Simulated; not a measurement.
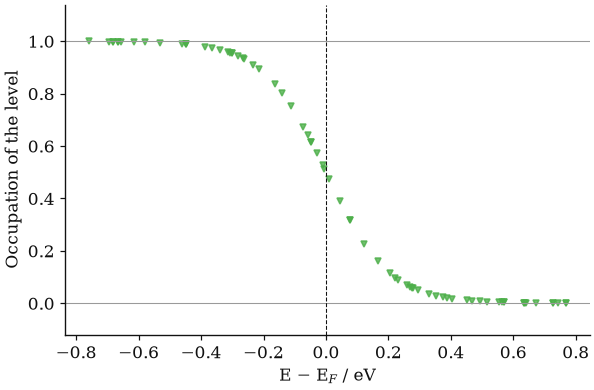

Occupations of the one-electron levels of the k mesh against their energy, from a run on HfN, space group Fm-3m (No. 225), 2 atoms in the cell, with the program.

Question: Name the smearing function and its width.

Answer: Fermi-Dirac smearing with a width of 0.1 eV. The occupations stay between 0 and 1 and have long exponential tails; the slope at the Fermi level is 1/(4 × width).

The run behind this (2 atoms in its input) took 4.7 s of wall time on one thread of Arm Neoverse V1. The host was shared with other jobs. The program was a development build.
